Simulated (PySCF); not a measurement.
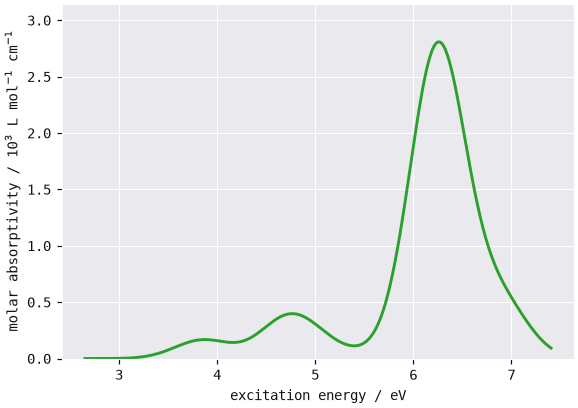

Computed absorption of B₂SiNH₇, SMILES BN[SiH2]B. Vertical TDDFT excitations, B3LYP/def2-SVPD in PySCF 2.14.0, at a GFN2-xTB geometry (no frequency check), gas phase. The lowest 8 singlet states are shown; each is broadened by a Gaussian of 1/e half-width 0.40 eV.

> Which of the computed transitions is the brightest, and what character does the calculation give it?

S5 at 6.25 eV (198 nm), f = 0.068, mainly HOMO−4 → LUMO (63 %).

> List the transitions behind the spectrum.

```csv
state,E (eV),λ (nm),f,main character
S1,3.85,322,0.004,HOMO → LUMO (93 %)
S2,4.71,263,0.008,HOMO−1 → LUMO (71 %)
S3,5.00,248,0.003,HOMO−2 → LUMO (69 %)
S4,5.52,225,0.001,HOMO−3 → LUMO (59 %)
S5,6.25,198,0.068,HOMO−4 → LUMO (63 %)
S6,6.80,182,0.001,HOMO−5 → LUMO (88 %)
S7,6.88,180,0.006,HOMO−1 → LUMO+1 (80 %)
S8,6.90,180,0.005,HOMO → LUMO+2 (78 %)
```

Note: the tight-binding geometry is rougher than a DFT one and adds to the error; one conformer of a flexible molecule; core orbitals are frozen in the response.

Time and hardware: the TDDFT B3LYP/def2-SVPD run behind this (11 atoms in its input) needed 8.1 s (wall time) on one thread of Arm Neoverse V2, with a peak memory of 0.57 GiB. The host was shared with other jobs.
